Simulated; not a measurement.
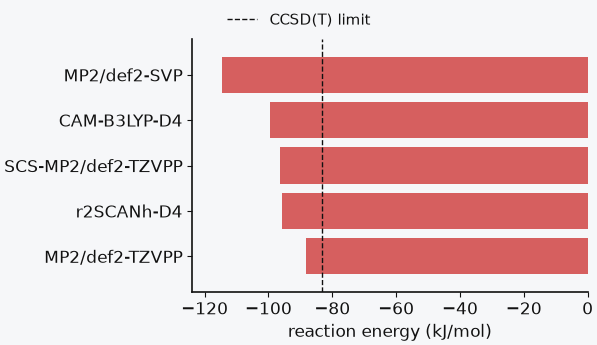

Electronic reaction energy of C₂H₇GaOS (C[O][Ga]([CH3])[SH]) + HF (F) → CH₄FGaOS (C[O][Ga]([F])[SH]) + CH₄ (C) (SMILES in brackets) at several levels (functionals in def2-TZVPP unless a basis is named), isolated molecules at PBE0-D4 triple-zeta geometries, minima by their frequencies, no zero-point or thermal terms. The line is frozen-core CCSD(T) at the basis limit (MP2 extrapolated from triple and quadruple zeta, plus CCSD(T) less MP2 in a smaller set). The distance of MP2/def2-SVP, SCS-MP2/def2-TZVPP and MP2/def2-TZVPP to the limit includes basis error. The limit lies 7.1 kJ/mol from CCSD(T)/def2-TZVPP, so the line itself is uncertain by a part of that.

**What range do the values span, the line included?**

From −114.7 kJ/mol (MP2/def2-SVP) to −83.1 kJ/mol (CCSD(T) limit).

**Which level comes closest to the line (CCSD(T) limit), and which misses most?**

Closest MP2/def2-TZVPP (−88.2 kJ/mol), against −83.1 kJ/mol; farthest MP2/def2-SVP (−114.7 kJ/mol).

Note: no scalar relativity up to krypton; outer-core shells are correlated without core-valence functions, which makes the correlated values less sure; one conformer of each flexible molecule.
